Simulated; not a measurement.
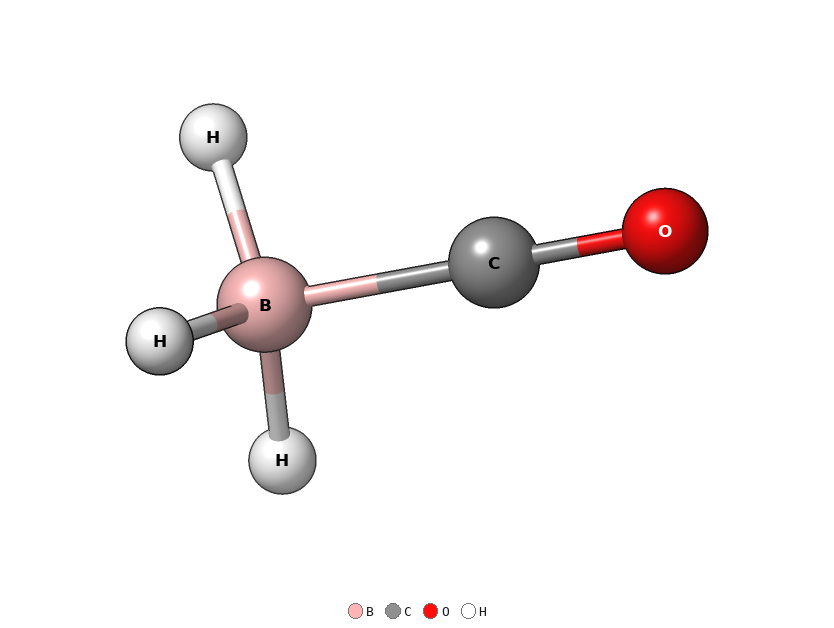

The picture shows a molecular structure as a ball-and-stick model. Every bond is drawn as one stick, whatever its order.

The geometry was computed by an optimisation with PBE0-D4/def2-TZVP. No frequency run is at hand to confirm it as a minimum.

Question: Count the atoms of each element.

Answer: CH₃BO, 6 atoms: 1 carbon, 3 hydrogen, 1 boron and 1 oxygen.

Question: How many bonds of each kind are drawn?

Answer: 3 B–H, 1 C–B, 1 C–O. Sticks follow a distance rule.

Time and hardware: the PBE0-D4/def2-TZVP run behind this (6 atoms in its input) took 5.5 s (wall time) on 2 threads of Arm Neoverse V2. The host was shared, so the time is rough. The program was a development build.
